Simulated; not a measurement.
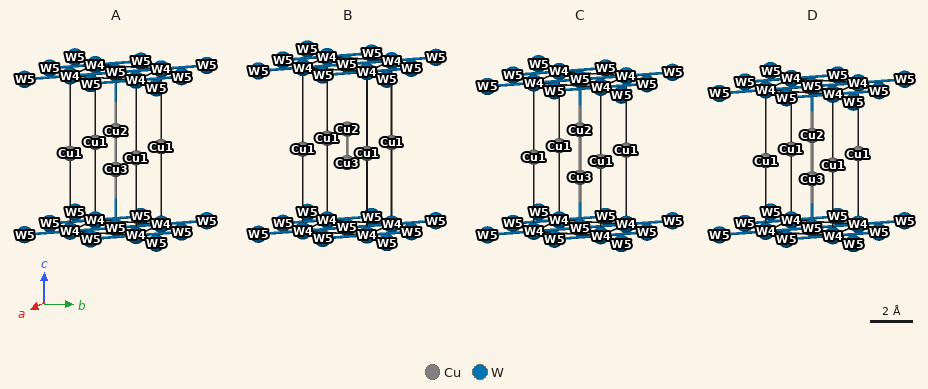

4 geometries from one relaxation of solid Cu3W2 (a generated structure, set up in P4/mmm) (coarse preliminary run), in shuffled order. The picture is a ball-and-stick view of the cell of the calculation, seen slightly off an axis.

Method: DFT PBE, scalar-relativistic, plane waves, PAW. Settings: plane-wave cutoff 420 eV; k-point mesh 6 × 6 × 2; occupations gaussian; smearing width 0.1 eV; no spin polarisation; cell and atoms relaxed; force threshold 0.04 eV/Å; at most 70 steps.

Q: Order the frames from highest to lowest energy.

A: B, A, D, C. They are steps 0, 1, 3, 7, at +1160 meV per atom, +309 meV per atom, +43.6 meV per atom relative to the last. The largest moves relative to the cell, 0.42 Å, are those of Cu2 and Cu3. Cu2 goes along +c. W stays in place. The drawn cell changes as follows: a = b 3.338 → 3.480 Å (+4.3 %), c 8.049 → 7.314 Å (−9.1 %); the volume changes by −1.2 %. Some distances before and after: Cu2–W5 3.200 → 2.484 Å, Cu2–Cu3 1.649 → 2.346 Å, Cu1–Cu2 2.500 → 2.726 Å, W4–W5 2.360 → 2.461 Å. New bonds form, among them: Cu2–W5 (3.20 → 2.48 Å), Cu3–W5 (3.20 → 2.48 Å). The space group stays P4/mmm (No. 123). Over 6 accepted moves (7 points after the start) the energy falls by 1160 meV per atom. Largest force component: 22 eV/Å at the start, 0.0074 eV/Å at the end. Pressure: 31.20 GPa at the start and −0.09 GPa at the end. At 1 point the geometry stayed and the basis and grid were re-selected for the new cell (energy shift of 0.2 meV per atom at most each time). Cost: 96 s on 1 thread of Intel(R) Xeon(R) Processor @ 2.50GHz (Skylake/Cascade Lake), with other jobs on the host, peak memory 0.42 GiB.

Limits of the set-up: the k-point mesh is coarse for a cell with partly filled bands.
